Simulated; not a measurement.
Al2H4

Input file:

```
crystal:
  periodic: [false, false, false]
  atoms:
    - { symbol: Al, position_ang: [-0.6159, -1.1018, -0.1009] }
    - { symbol: Al, position_ang: [0.6454, 1.0417, 0.1049] }
    - { symbol: H, position_ang: [-2.1131, -1.1907, 0.5996] }
    - { symbol: H, position_ang: [-0.017, -2.2593, -0.9826] }
    - { symbol: H, position_ang: [0.37159, -1.86709, 0.79954] }
    - { symbol: H, position_ang: [0.0756, 2.2735, 0.9707] }
basis:
  gaussian: { orbitals: def2-SVP }
hamiltonian:
  xc: pbe
  dispersion: d4
relax:
  f_tol: 0.02
  max_steps: 50
output:
  orbitals: {}
```

Run with:

```sh
dft run input.yaml --threads 1 --pin off --max-ram 2048MiB --backend cpu --events-out ev --progress --plain --runs-dir out
```

The fields are those of the relaxed geometry.

Computed with RKS PBE-D4/def2-SVP.

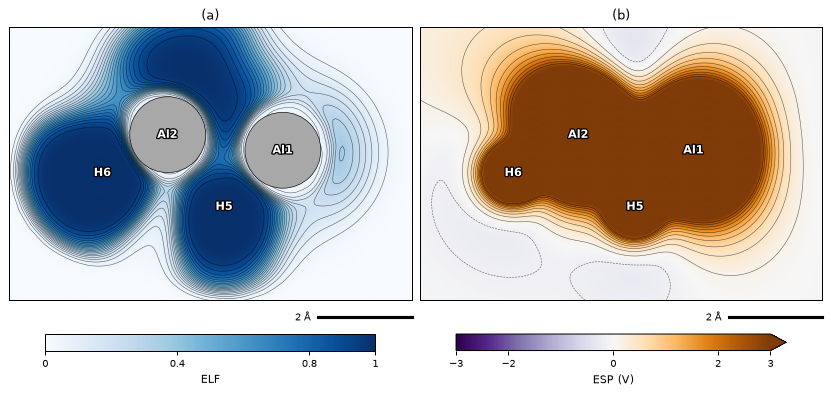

Figure 1. (a) ELF; (b) electrostatic potential on the plane of atoms Al2, Al1 and H5. Grey discs cover the atomic cores in the ELF map.

> What do the fields say about this system?

The plane passes through Al and H nuclei. Al2···H5 (1.95 Å): the ELF climbs to about 1 towards the hydrogen. Al–Al (2.48 Å): the ELF peaks at about 0.85 between the atoms: localised, covalent bonding. Al–H (1.62 Å): the ELF climbs to about 1 towards the hydrogen. The ELF also peaks beside Al2, away from the bonds: lone-pair regions. In this plane, outside the dense part of the molecule, the potential is most negative (−0.4 V) near H3 and H4, which lies off the plane.

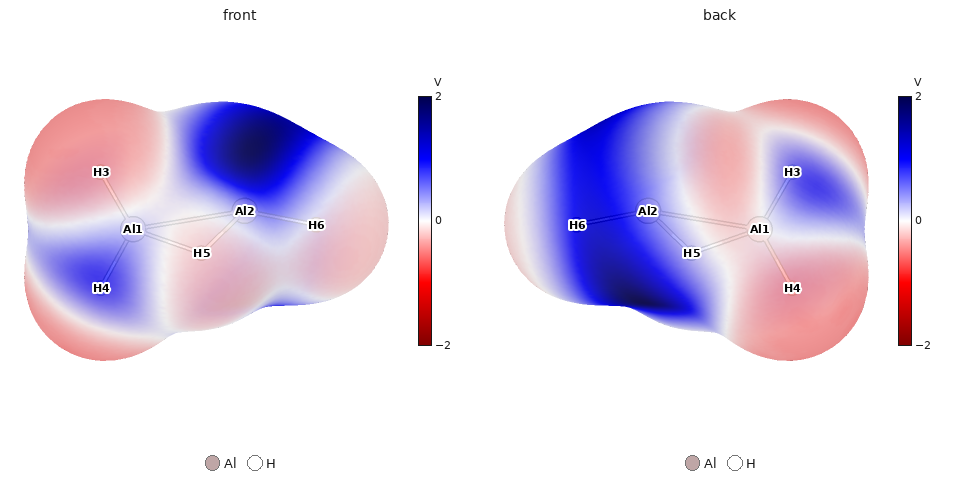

Figure 2. The electrostatic potential painted on the density surface at 0.001 e/bohr³, seen from the front and from behind; red is negative and blue positive.

> Which sites attract a positive test charge, and which a negative one?

A positive charge is drawn to the negative regions and a negative charge to the positive ones. The most negative region (about −0.4 V) lies over H3 and H4, the most positive (about +2.0 V) over Al2.

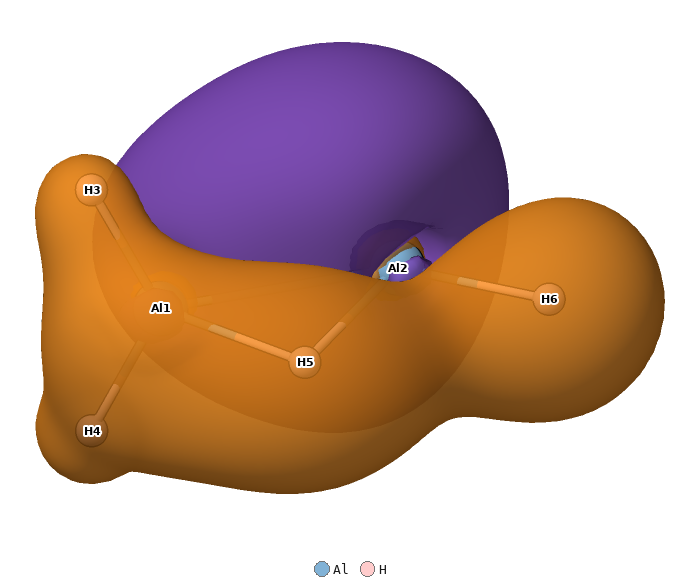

Figure 3. One frontier orbital at ±0.06 Å⁻³ᐟ² (orange and purple are the two phases), seen at a tilt.

> Which orbital is it: HOMO or LUMO?

The HOMO, at −5.60 eV. Its weight (Hirshfeld) is mainly on Al2 (about 55 %), Al1 (about 25 %), H5 (about 10 %) and H6 (about 10 %).

Run time: the PBE-D4/def2-SVP relaxation behind this (6 atoms in its input) needed 32 s of wall time on one thread of Arm Neoverse N1, with a peak memory of 0.097 GiB. The host was shared, and the program was a development build.
